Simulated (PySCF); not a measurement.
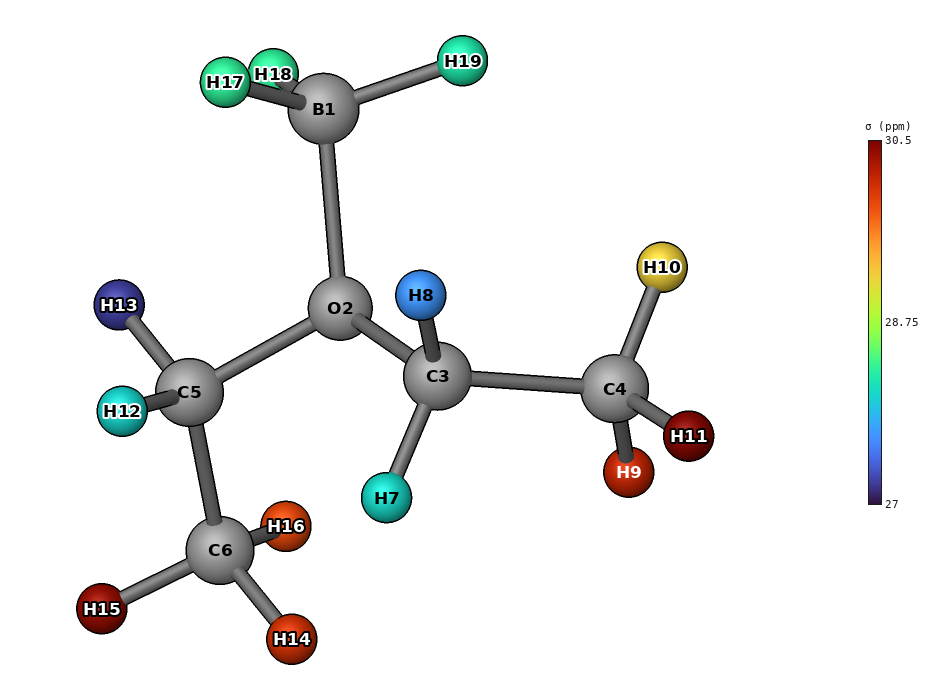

Atoms are coloured by their isotropic NMR shieldings (H only, the others grey). The computed structure is the end point of a PBE0-D3(BJ)/def2-SVP optimisation. No frequency run is at hand to confirm it as a minimum. Method: GIAO PBE0/pcSseg-1 NMR shielding, non-relativistic, gas phase (PySCF 2.14.0).

Give the isotropic NMR shieldings of the H atoms atom by atom.

```
atom  σ (ppm)
  H7    28.08
  H8    27.68
  H9    30.14
 H10    29.19
 H11    30.43
 H12    28.05
 H13    27.23
 H14    30.05
 H15    30.37
 H16    29.91
 H17    28.30
 H18    28.31
 H19    28.22
```

The PBE0/pcSseg-1 NMR shielding run behind this (19 atoms in its input) took 64 s of wall time on one thread of AMD EPYC, with a peak memory of 0.98 GiB. The host was shared with other jobs, which can slow a run.
